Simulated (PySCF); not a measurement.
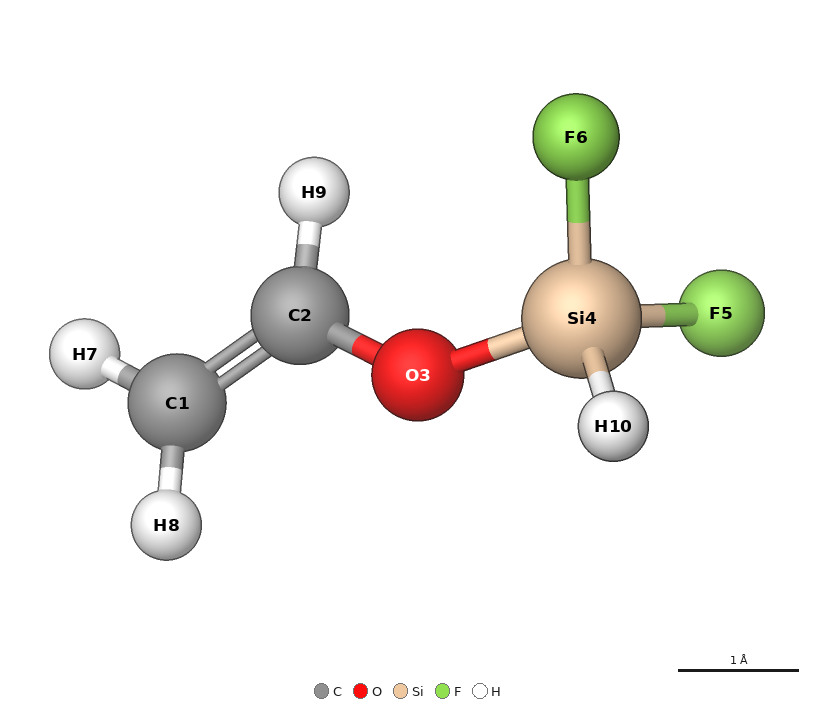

Orthographic view with a scale bar. Geometry: an end point of a reaction path computed with GFN2-xTB.

Write Cartesian coordinates in Å in the frame of the picture: x to the right, y up, z towards the viewer, origin at the mean of the atomic positions.

```xyz
10
C2H4F2OSi
C   -1.83  -0.56  -0.89
C   -0.80   0.17  -0.53
O    0.19  -0.33   0.26
Si   1.57   0.15   0.91
F    2.74   0.19  -0.17
F    1.52   1.67   1.38
H   -2.61  -0.15  -1.51
H   -1.92  -1.59  -0.59
H   -0.68   1.21  -0.83
H    1.83  -0.76   1.98
```

The PBE0/pcSseg-1 NMR shielding run behind this (10 atoms in its input) took 25 s of wall time on one thread (processor not recorded).
